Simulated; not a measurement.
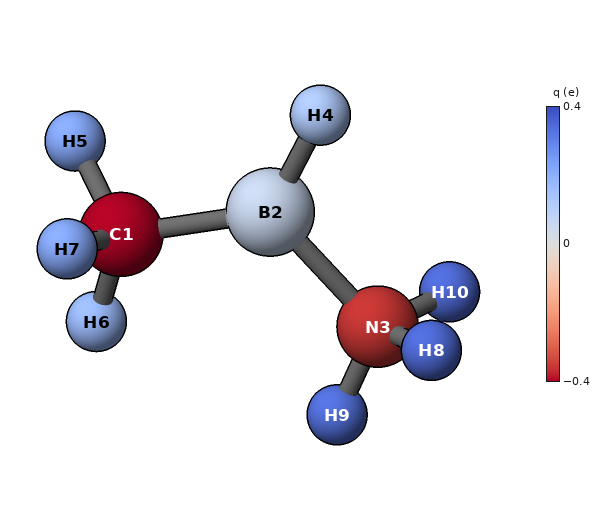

Atoms are coloured by their Mulliken charges. The species has charge +1 and is a spin singlet. The geometry was computed by an optimisation with PBE0-D4/def2-TZVP. No frequency run is at hand to confirm it as a minimum. Level of theory: RKS PBE0-D4/def2-TZVP.

List the Mulliken charges.

```tsv
atom	value (e)
C1	−0.40
B2	0.06
N3	−0.36
H4	0.12
H5	0.21
H6	0.16
H7	0.21
H8	0.34
H9	0.33
H10	0.34
```

Mulliken values depend strongly on the basis set and can even reverse the polarity of a bond.

Timing: the PBE0-D4/def2-TZVP run behind this (10 atoms in its input) took 36 s on 2 threads of Arm Neoverse V1. The host was shared, so the time is rough. The program was a development build.
